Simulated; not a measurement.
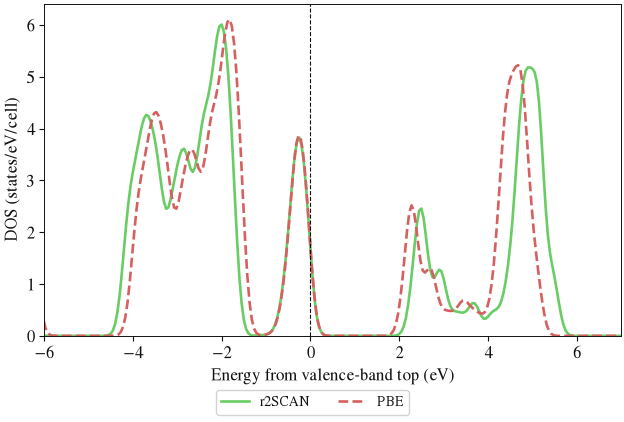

Total densities of states of SnCl2, space group R3m (No. 160), 3 atoms in the cell, 3R (MoS2) bulk type, epitaxial (xy) strain −4.8%, by two methods on the same cell. The curves are built from the levels of the k mesh with Gaussians 0.3 eV wide, which also blur the band edges. Each is counted from its own valence-band top.

What changes from one method to the other?

r2SCAN gives a gap of 2.25 eV and PBE gives a gap of 2.04 eV. In the window shown, the tallest filled peak lies at −2.0 eV in r2SCAN and −1.8 eV in PBE.

Settings. r2SCAN: DFT, r2SCAN, plane waves, PAW, no spin polarisation, 8×8×8 k mesh, 500 eV cutoff. PBE: DFT, PBE, plane waves, PAW, no spin polarisation, 8×8×8 k mesh, 420 eV cutoff, Fermi-Dirac smearing of 0.02 eV.

Wall time of the runs with 3 atoms in the input: PBE single point, 4.7 s; r2SCAN single point, 8.9 s. They ran on 4 threads (processor not recorded). Each time covers all that its run computed. The program was a development build.
